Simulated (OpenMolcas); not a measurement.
# BNH2Cl (SMILES N[B]Cl) at UB86PBE/ANO-XS-VDZ (DKH4, RICD fitting, population LoProp)

Aim: the electrostatic solvation energy at fixed shape (PCM, water) of BNH2Cl at UB86PBE/ANO-XS-VDZ (DKH4, RICD fitting, population LoProp), from 2 runs. 

The calculation is run with OpenMolcas 26.06.

4 further runs of the same task are left out: 4 set aside as unsound or not needed.

### 1 The molecule

BNH2Cl: 5 atoms, total charge 0, spin state doublet. As SMILES, `N[B]Cl`. The shape is that of a PBE0-D4/def2-TZVP optimisation. This is one conformer, not always the lowest.

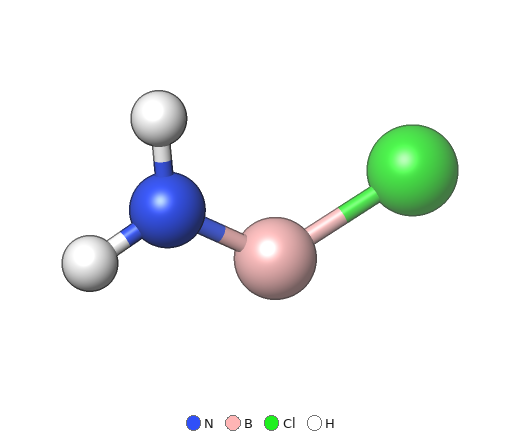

Viewed from a chosen angle; nitrogen blue, boron pink, chlorine green, hydrogen white.

### 2 The charge distribution at UB86PBE/ANO-XS-VDZ (DKH4, RICD fitting, population LoProp)

job.inp

```
&GATEWAY
 Coord
 5
 bohr
 N     -0.63116853     0.77875614    -0.48509270
 B     -0.18594905    -1.02914485     1.33112308
 Cl     2.53828013    -2.88410001     1.48267912
 H     -2.22364073     1.81394811    -0.51608420
 H      0.59677551     1.18126780    -1.89085996
 Basis=ANO-XS-VDZ
 Group=NoSym
 RICD

&SEWARD
 Relativistic=R04O02
 Expert

&SCF
 UHF
 Spin=2
 KSDFT=B86PBE
 PrOrbitals=1 2

&LOPROP
```

Launch:

```
$ export MOLCAS_MEM=1860
$ pymolcas job.inp > job.log
```

Output:

```text
--- Start Module: gateway ---
[...]
--- Stop Module: gateway /rc=_RC_ALL_IS_WELL_ ---
[...]
 ###    WARNING:  EXPERT option is ON!                                       ###
 ###############################################################################
               SEWARD will generate:
[...]
      Basis functions           35
[...]
--- Start Module: scf ---
[...]
       Convergence after  12 Iterations
[...]
::    Total KS-DFT energy                            -542.3959417670
[...]
--- Stop Module: scf /rc=_RC_ALL_IS_WELL_ ---
[...]
--- Start Module: loprop ---
[...]
       Convergence after   9 Iterations
[...]
::    Total KS-DFT energy                            -542.3956146163
[...]
       Convergence after   9 Iterations
[...]
::    Total KS-DFT energy                            -542.3968764282
[...]
       Convergence after   9 Iterations
[...]
::    Total KS-DFT energy                            -542.3950344622
[...]
       Convergence after   8 Iterations
[...]
::    Total KS-DFT energy                            -542.3951145711
[...]
       Convergence after   8 Iterations
[...]
::    Total KS-DFT energy                            -542.3967918309
[...]
      Total spin, S                                     0.5016979089
[...]
      Total electronic charge=   31.000000
      Total            charge=   -0.000000
[...]
      Dipole Moment (debye):
      Origin of the operator (angstrom)=    0.6507   -0.8387    0.4889
                   X= -8.7150E-01               Y=  2.3575E+00               Z= -2.1897E+00           Total=  3.3335E+00
      Quadrupole Moment (debye*angstrom):
[...]
--- Stop Module: loprop /rc=_RC_ALL_IS_WELL_ ---
[...]
```

It took 29 s on 1 thread of Arm Neoverse N1, shared host; peak memory 0.23 GiB.

Atomic charges (e):

| atom | Mulliken | program's own |
| --- | --- | --- |
| N1 | -0.482 | -0.338 |
| B2 | +0.019 | -0.075 |
| Cl3 | -0.115 | -0.046 |
| H4 | +0.305 | +0.243 |
| H5 | +0.272 | +0.216 |

### 3 Energy and one-electron properties at UB86PBE/ANO-XS-VDZ (DKH4, RICD fitting, PCM water, population LoProp)

job.inp

```
* BClH2N Kohn-Sham DFT
>>> EXPORT MOLCAS_PRINT=2

&GATEWAY
 Coord
 5
 bohr
 N     -0.63116853     0.77875614    -0.48509270
 B     -0.18594905    -1.02914485     1.33112308
 Cl     2.53828013    -2.88410001     1.48267912
 H     -2.22364073     1.81394811    -0.51608420
 H      0.59677551     1.18126780    -1.89085996
 Basis = ANO-XS-VDZ
 Group = NoSym
 RICD
 RF-Input
 PCM-Model
 Solvent=water
 End of RF-Input

&SEWARD
 Relativistic = R04O02
 Expert

&SCF
 UHF
 Spin = 2
 KSDFT = B86PBE
 PrOrbitals = 1 2

&LOPROP
```

Launch:

```
$ export MOLCAS_MEM=1860
$ pymolcas job.inp > job.log
```

Output:

```text
--- Start Module: gateway ---
[...]
--- Stop Module: gateway /rc=_RC_ALL_IS_WELL_ ---
[...]
 ###    WARNING:  EXPERT option is ON!                                       ###
 ###############################################################################
               SEWARD will generate:
[...]
      Basis functions           35
[...]
--- Start Module: scf ---
[...]
       Convergence after  12 Iterations
[...]
::    Total KS-DFT energy                            -542.4061619025
[...]
--- Stop Module: scf /rc=_RC_ALL_IS_WELL_ ---
[...]
--- Start Module: loprop ---
[...]
       Convergence after   8 Iterations
[...]
::    Total KS-DFT energy                            -542.4057591211
[...]
       Convergence after   8 Iterations
[...]
::    Total KS-DFT energy                            -542.4073394213
[...]
       Convergence after   8 Iterations
[...]
::    Total KS-DFT energy                            -542.4050175685
[...]
       Convergence after   7 Iterations
[...]
::    Total KS-DFT energy                            -542.4051110280
[...]
       Convergence after   8 Iterations
[...]
::    Total KS-DFT energy                            -542.4072406580
[...]
      Total spin, S                                     0.5018224168
[...]
      Total electronic charge=   31.000000
      Total            charge=   -0.000000
[...]
      Dipole Moment (debye):
      Origin of the operator (angstrom)=    0.6507   -0.8387    0.4889
                   X= -1.0721E+00               Y=  2.9698E+00               Z= -2.7773E+00           Total=  4.2051E+00
      Quadrupole Moment (debye*angstrom):
[...]
--- Stop Module: loprop /rc=_RC_ALL_IS_WELL_ ---
[...]
```

Wall time 36 s (1 thread of Arm Neoverse N1, shared host); peak memory 0.23 GiB.

Atomic charges (e):

| atom | Mulliken | program's own |
| --- | --- | --- |
| N1 | -0.491 | -0.331 |
| B2 | -0.038 | -0.116 |
| Cl3 | -0.138 | -0.068 |
| H4 | +0.346 | +0.268 |
| H5 | +0.321 | +0.248 |

### 4 Results

Level: UB86PBE/ANO-XS-VDZ (DKH4, RICD fitting, population LoProp).

| quantity | value |
| --- | --- |
| gas phase: total energy | -542.39594 Eh |
| gas phase: dipole moment | 3.28 D |
| gas phase: HOMO energy (highest over α and β) | -4.39 eV |
| gas phase: LUMO energy (lowest over α and β) | -1.96 eV |
| gas phase: ⟨S²⟩ | 0.753 |
| gas phase: mean static polarisability | 26.3 bohr³ |
| PCM, water: total energy | -542.40616 Eh |
| PCM, water: dipole moment | 4.14 D |
| PCM, water: HOMO energy (highest over α and β) | -4.48 eV |
| PCM, water: LUMO energy (lowest over α and β) | -2.08 eV |
| PCM, water: ⟨S²⟩ | 0.754 |
| PCM, water: mean static polarisability | 32.0 bohr³ |
| energy change from gas to solvent at fixed shape | -0.278 eV |

The solvent model (PCM, water) lowers the energy by 0.28 eV (−6.4 kcal/mol) at the same shape. It holds the electrostatic part alone, without cavity or dispersion terms.
